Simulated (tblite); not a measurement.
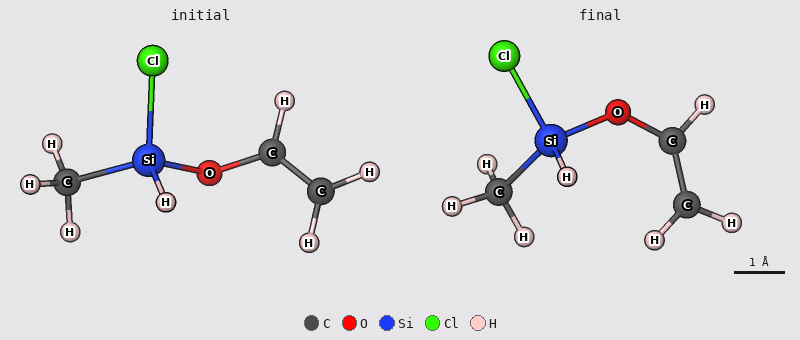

The structure of C$_{3}$H$_{7}$ClOSi before (left) and after (right) a relaxation, at one scale.

A ball-and-stick model, seen face on.

Computed with GFN2-xTB geometry optimisation, gas phase in tblite 0.8.0. 

Summarise the run.

The energy falls by 43.4 kJ/mol in 189 geometry steps. The largest move after the best rigid fit is that of an H atom, 1.60 Å. By element the largest moves are H 1.60 Å, O 1.52 Å, Cl 1.03 Å, C 0.80 Å, Si 0.57 Å. Among the contacts that change: O–Si 1.734 → 1.630 Å, Cl–Si 2.086 → 2.005 Å, C–Si 1.850 → 1.899 Å, H–Si 1.483 → 1.461 Å. Bond angles that change, for instance: C–O–Si 119.0° → 134.0°, O–C–H 119.1° → 111.4°, H–C–H 114.1° → 107.4°. Among other motions, groups turn about O–Si by about 125°, C–O by about 105°.

Cost: the GFN2-xTB geometry optimisation behind this (13 atoms in its input) took 1.9 s of wall time on one thread of Arm Neoverse N1, with a peak memory of 0.18 GiB. The host was shared with other jobs.
